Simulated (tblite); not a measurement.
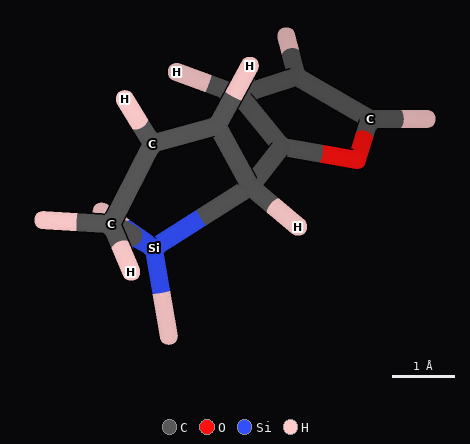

*The structure as given in the input (stick view, seen at a tilt).*

Bond lengths as drawn: C–C 1.28 to 1.49 Å, C–H 1.09 to 1.13 Å, C–O 1.30 to 1.32 Å, C–Si 1.88 to 1.90 Å and H–Si 1.45 to 1.46 Å.

C$_{8}$H$_{10}$OSi: geometry relaxation

- system: C$_{8}$H$_{10}$OSi
- method: GFN2-xTB geometry optimisation, gas phase (tblite 0.8.0)

It belongs to a series of runs on one base structure; here: H on C replaced by 2-furyl.

Input file:
```
{"job": {"kind": "relax", "xc": "GFN2-xTB", "basis": "xTB"}, "charge": 0, "multiplicity": 1}
C     -2.300200     0.102800    -0.747800
C     -1.170600     0.695400    -0.746900
C     -0.340400     0.666300     0.491600
C      1.101800     0.493100     0.202100
C      1.705300    -0.518900    -0.511400
C      3.061200    -0.208100    -0.461600
C      3.211400     0.959800     0.293700
O      2.017900     1.326000     0.671600
Si    -1.105200    -0.842800     1.310000
C     -2.789900    -0.578200     0.471300
H     -2.963200     0.099600    -1.668500
H     -0.772400     1.220100    -1.646000
H     -0.540400     1.575500     1.117600
H      1.239000    -1.355100    -1.026100
H      3.869200    -0.777900    -0.927200
H      4.152200     1.466700     0.546000
H     -1.221900    -0.714900     2.754600
H     -0.488700    -2.088300     0.856800
H     -3.438700     0.061600     1.099300
H     -3.231700    -1.571900     0.279200
```

The first line tells a small driver script what to run in tblite; the rest is the geometry in Å.

Machine: 1 CPU thread, shared host.

Run as:
```bash
OMP_NUM_THREADS=1 python <driver script> task.json out
```

Output:
```
step      E/eV     max force
  0    -760.84958    4.556
  1    -761.08555    3.629
  2    -761.22551    0.565
  3    -761.26216    0.500
  4    -761.30360    0.644
  5    -761.32199    0.297
  6    -761.33162    0.204
  7    -761.34098    0.271
  8    -761.34916    0.301
  9    -761.35538    0.192
 10    -761.35944    0.159
 11    -761.36242    0.159
 12    -761.36521    0.141
 13    -761.36799    0.118
 14    -761.37047    0.113
 15    -761.37265    0.120
 16    -761.37489    0.119
 17    -761.37752    0.124
 18    -761.38026    0.107
 19    -761.38250    0.107
 20    -761.38415    0.105
 21    -761.38567    0.105
 22    -761.38763    0.101
 23    -761.39030    0.138
 24    -761.39336    0.123
 25    -761.39599    0.117
 26    -761.39783    0.107
 27    -761.39911    0.087
 28    -761.40013    0.084
 29    -761.40110    0.099
 30    -761.40198    0.079
 31    -761.40262    0.048
 32    -761.40301    0.039
 33    -761.40329    0.046
 34    -761.40359    0.044
 35    -761.40394    0.041
 36    -761.40429    0.044
 37    -761.40461    0.038
 38    -761.40490    0.039
 39    -761.40520    0.043
 40    -761.40554    0.046
 41    -761.40594    0.057
 42    -761.40643    0.066
 43    -761.40699    0.062
 44    -761.40756    0.059
 45    -761.40810    0.059
 46    -761.40867    0.070
 47    -761.40945    0.082
 48    -761.41066    0.091
 49    -761.41223    0.097
 50    -761.41362    0.085
 51    -761.41472    0.091
 52    -761.41593    0.099
 53    -761.41728    0.094
 54    -761.41887    0.110
 55    -761.42048    0.102
 56    -761.42168    0.122
 57    -761.42355    0.121
 58    -761.42519    0.112
 59    -761.42643    0.108
 60    -761.42788    0.110
 61    -761.42916    0.101
 62    -761.43010    0.099
 63    -761.43130    0.068
 64    -761.43223    0.056
 65    -761.43325    0.084
 66    -761.43375    0.079
 67    -761.43426    0.048
 68    -761.43461    0.049
 69    -761.43499    0.039
 70    -761.43538    0.040
 71    -761.43578    0.043
 72    -761.43612    0.046
 73    -761.43640    0.045
 74    -761.43665    0.045
 75    -761.43689    0.037
 76    -761.43709    0.034
 77    -761.43730    0.037
 78    -761.43749    0.035
 79    -761.43765    0.035
 80    -761.43781    0.034
 81    -761.43800    0.044
 82    -761.43823    0.048
 83    -761.43847    0.041
 84    -761.43869    0.031
 85    -761.43885    0.037
 86    -761.43906    0.039
 87    -761.43930    0.039
 88    -761.43961    0.038
 89    -761.43987    0.047
 90    -761.44016    0.047
 91    -761.44043    0.036
 92    -761.44068    0.033
 93    -761.44084    0.030
 94    -761.44099    0.028
 95    -761.44110    0.024
 96    -761.44119    0.023
 97    -761.44129    0.020
 98    -761.44139    0.017
 99    -761.44144    0.014
100    -761.44148    0.011
101    -761.44150    0.010
102    -761.44151    0.012
103    -761.44153    0.011
104    -761.44154    0.012
105    -761.44156    0.012
106    -761.44158    0.014
107    -761.44160    0.010
```

Trajectory as extended XYZ (Å, eV, eV/Å), 5 of the 108 frames kept, from step=0 to step=107:
```
20
Properties=species:S:1:pos:R:3:forces:R:3 step=0 energy=-760.84958
C    -2.3002    0.1028   -0.7478   -4.0050  -1.0950  -1.8760
C    -1.1706    0.6954   -0.7469    2.9030   2.0980  -1.2650
C    -0.3404    0.6663    0.4916    0.2740   0.7030   0.5140
C     1.1018    0.4931    0.2021   -0.5920  -0.6130  -0.3000
C     1.7053   -0.5189   -0.5114   -0.4300   0.1040  -0.0800
C     3.0612   -0.2081   -0.4616    1.8270   0.3700   0.0600
C     3.2114    0.9598    0.2937    1.5360  -2.2180  -1.5320
O     2.0179    1.3260    0.6716   -1.0200   1.8100   1.2080
Si   -1.1052   -0.8428    1.3100   -0.2580  -0.5960   0.9610
C    -2.7899   -0.5782    0.4713    0.3300  -0.6870   0.7660
H    -2.9632    0.0996   -1.6685    0.7200   0.0200   1.0900
H    -0.7724    1.2201   -1.6460   -0.2790  -0.3720   0.7880
H    -0.5404    1.5755    1.1176    0.4240  -0.4830  -0.5740
H     1.2390   -1.3551   -1.0261    0.1950   0.4930   0.2900
H     3.8692   -0.7779   -0.9272   -0.4230   0.3570   0.2840
H     4.1522    1.4667    0.5460   -1.0440  -0.1160   0.0070
H    -1.2219   -0.7149    2.7546    0.1310  -0.0740   0.2240
H    -0.4887   -2.0883    0.8568    0.0310   0.0070   0.0670
H    -3.4387    0.0616    1.0993    0.0280  -0.4820  -0.5820
H    -3.2317   -1.5719    0.2792   -0.3470   0.7730  -0.0500
20
Properties=species:S:1:pos:R:3:forces:R:3 step=27 energy=-761.39911
C    -2.3689    0.1454   -0.7714   -0.0630  -0.0270   0.0390
C    -1.1843    0.7314   -0.7712    0.0020  -0.0100  -0.0050
C    -0.3210    0.5930    0.4543   -0.0070   0.0370   0.0130
C     1.1121    0.4064    0.1419    0.0050  -0.0260   0.0300
C     1.7766   -0.5293   -0.5976    0.0050  -0.0070   0.0180
C     3.1529   -0.2032   -0.5054    0.0020   0.0160  -0.0220
C     3.2235    0.8994    0.2853    0.0350   0.0070  -0.0480
O     1.9937    1.2762    0.6815    0.0160  -0.0120  -0.0070
Si   -1.1573   -0.8332    1.4280   -0.0370  -0.0530  -0.0060
C    -2.7822   -0.6285    0.4480    0.0090  -0.0230   0.0240
H    -3.0587    0.2165   -1.6001    0.0070   0.0110   0.0100
H    -0.8143    1.3210   -1.5974   -0.0010  -0.0200   0.0080
H    -0.3904    1.5165    1.0376    0.0030   0.0860  -0.0110
H     1.3438   -1.3497   -1.1343   -0.0110   0.0460  -0.0030
H     3.9689   -0.7199   -0.9697   -0.0090   0.0120   0.0230
H     4.0437    1.5029    0.6178    0.0450  -0.0290   0.0120
H    -1.2517   -0.5987    2.8690   -0.0220   0.0410  -0.0090
H    -0.5054   -2.1135    1.1561    0.0220  -0.0470  -0.0010
H    -3.5230   -0.0531    1.0104   -0.0030  -0.0380  -0.0430
H    -3.2631   -1.5687    0.1756    0.0020   0.0380  -0.0210
20
Properties=species:S:1:pos:R:3:forces:R:3 step=54 energy=-761.41887
C    -2.3343    0.1369   -0.7633   -0.0430  -0.0300   0.0030
C    -1.1666    0.7525   -0.7378   -0.0280   0.0840   0.0140
C    -0.3176    0.6451    0.5004    0.0360   0.0230  -0.0530
C     1.1070    0.4215    0.1700    0.0240  -0.0020  -0.0180
C     1.7127   -0.4704   -0.6682    0.0030  -0.0130   0.0340
C     3.1044   -0.2131   -0.5809   -0.0190  -0.0110  -0.0170
C     3.2404    0.8118    0.3013    0.0440  -0.0260  -0.0650
O     2.0359    1.2068    0.7576    0.0380  -0.0580   0.0160
Si   -1.1693   -0.7493    1.5113   -0.0940  -0.0220  -0.0520
C    -2.7294   -0.7096    0.4102   -0.0350  -0.0310  -0.0240
H    -3.0217    0.2182   -1.5933    0.0360  -0.0340  -0.0250
H    -0.7981    1.3542   -1.5556   -0.0230   0.0340   0.0140
H    -0.3691    1.5955    1.0442    0.0000  -0.0130  -0.0120
H     1.2269   -1.2158   -1.2679    0.0260   0.0590   0.0350
H     3.8851   -0.7251   -1.1090   -0.0230   0.0400   0.0450
H     4.1000    1.3372    0.6673   -0.0050  -0.0100   0.0070
H    -1.4145   -0.3855    2.9050    0.0050   0.0240   0.0450
H    -0.4552   -2.0228    1.4053    0.0260   0.0080   0.0110
H    -3.6063   -0.2806    0.9002    0.0480   0.0050   0.0290
H    -3.0353   -1.6968    0.0613   -0.0180  -0.0260   0.0130
20
Properties=species:S:1:pos:R:3:forces:R:3 step=80 energy=-761.43781
C    -2.2512    0.0764   -0.7847   -0.0320  -0.0110   0.0060
C    -1.1848    0.8485   -0.6804    0.0050   0.0170   0.0150
C    -0.3277    0.7562    0.5530   -0.0030   0.0010   0.0110
C     1.0777    0.4603    0.1858   -0.0110  -0.0100  -0.0090
C     1.5923   -0.3671   -0.7702    0.0080   0.0010  -0.0110
C     3.0015   -0.2532   -0.6766    0.0150  -0.0070   0.0070
C     3.2394    0.6274    0.3294    0.0010  -0.0130   0.0170
O     2.0796    1.0659    0.8592   -0.0160  -0.0040   0.0000
Si   -1.1837   -0.6125    1.6054    0.0000   0.0050  -0.0050
C    -2.5913   -0.8553    0.3410   -0.0130  -0.0010  -0.0010
H    -2.9009    0.0975   -1.6481   -0.0050   0.0030  -0.0010
H    -0.8832    1.5442   -1.4501   -0.0150  -0.0160  -0.0110
H    -0.3291    1.7157    1.0788   -0.0020   0.0070  -0.0060
H     1.0357   -0.9714   -1.4577    0.0030   0.0080   0.0140
H     3.7308   -0.7575   -1.2769    0.0040  -0.0060  -0.0040
H     4.1457    1.0112    0.7530    0.0070   0.0030  -0.0010
H    -1.6568   -0.0993    2.8934    0.0110   0.0080   0.0110
H    -0.3479   -1.7995    1.7849    0.0170   0.0030  -0.0130
H    -3.5724   -0.5975    0.7452    0.0080  -0.0050  -0.0030
H    -2.6788   -1.8793   -0.0262    0.0190   0.0160  -0.0160
20
Properties=species:S:1:pos:R:3:forces:R:3 step=107 energy=-761.44160
C    -2.2530    0.0751   -0.7756   -0.0100  -0.0010   0.0020
C    -1.2204    0.8926   -0.6754    0.0040  -0.0010  -0.0020
C    -0.3385    0.8144    0.5403    0.0000  -0.0020   0.0000
C     1.0580    0.4851    0.1652   -0.0010   0.0040   0.0000
C     1.5563   -0.3254   -0.8134   -0.0030  -0.0040   0.0000
C     2.9668   -0.2890   -0.6799   -0.0010  -0.0040   0.0020
C     3.2212    0.5320    0.3711    0.0020   0.0030   0.0020
O     2.0707    1.0070    0.8905    0.0000   0.0050   0.0030
Si   -1.1657   -0.5480    1.6230    0.0030  -0.0030   0.0010
C    -2.5188   -0.9064    0.3271   -0.0020   0.0010   0.0010
H    -2.9208    0.0853   -1.6253   -0.0010  -0.0020  -0.0050
H    -0.9682    1.6138   -1.4392    0.0000   0.0000   0.0010
H    -0.3210    1.7820    1.0503    0.0060  -0.0040   0.0000
H     0.9876   -0.8728   -1.5371    0.0000   0.0060  -0.0070
H     3.6853   -0.8041   -1.2845   -0.0010  -0.0020   0.0010
H     4.1344    0.8519    0.8317    0.0010   0.0010   0.0020
H    -1.6943   -0.0032    2.8764    0.0010   0.0020  -0.0010
H    -0.2765   -1.6834    1.8692    0.0020   0.0010   0.0000
H    -3.5317   -0.7727    0.7099    0.0000   0.0010   0.0000
H    -2.4763   -1.9237   -0.0662   -0.0020  -0.0010  -0.0010
```

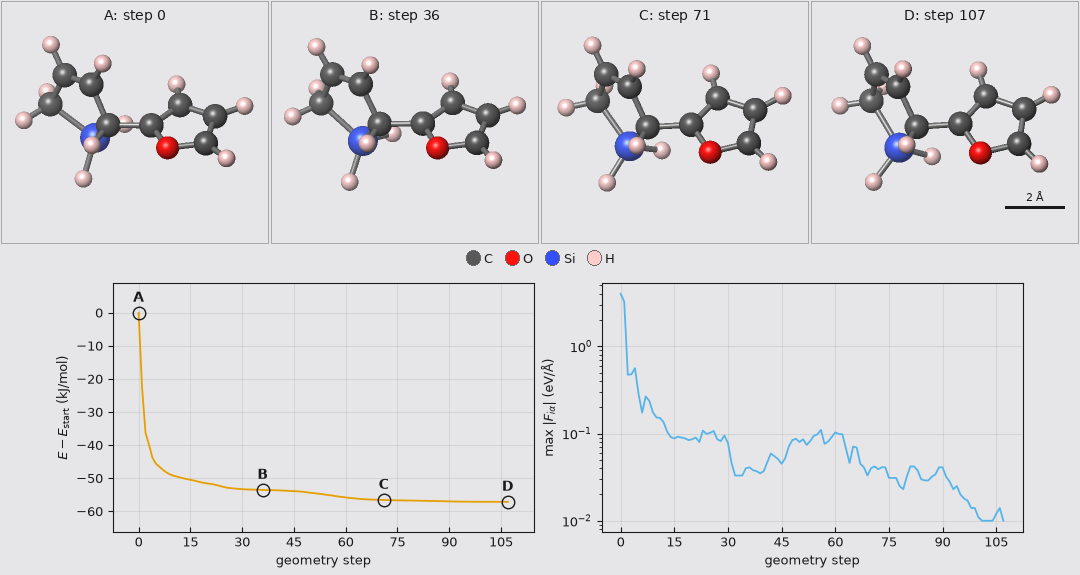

*Frames of the relaxation (ball-and-stick view, seen at a tilt) above the curves, on which the letters mark them (steps are counted from 0).*

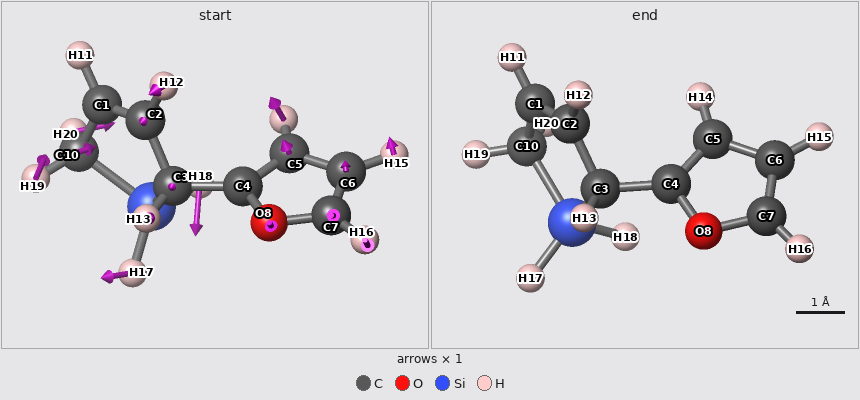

*Before (left) and after (right) the relaxation, at one scale (ball-and-stick view, seen at a tilt). The pink arrows give the displacements, at true length.*

After 107 geometry steps the energy has fallen by 57.1 kJ/mol. Largest force component: 4 eV/Å at the start, 0.01 eV/Å at the end. The atom that moves furthest after the best rigid fit is H18 (1.13 Å). By element the largest moves are H 1.13 Å, C 0.45 Å, Si 0.45 Å, O 0.37 Å. Distances before and after: C1–H11 1.135 → 1.081 Å, C3–Si9 1.879 → 1.927 Å, C1–C2 1.276 → 1.321 Å, C7–O8 1.304 → 1.349 Å. Among the angles that change: O8–C7–H16 126.0° → 117.1°, C1–C10–Si9 97.7° → 104.5°, H19–C10–H20 112.6° → 106.1°. (Atoms are counted from 1 in the order of the input.)

Key numbers:

```csv
quantity,value
outcome,converged
total energy,−761.4416 eV
wall time,0.99 s
peak memory,0.18 GiB
```

Hardware used: one thread of Arm Neoverse V1. The machine was shared with other jobs.
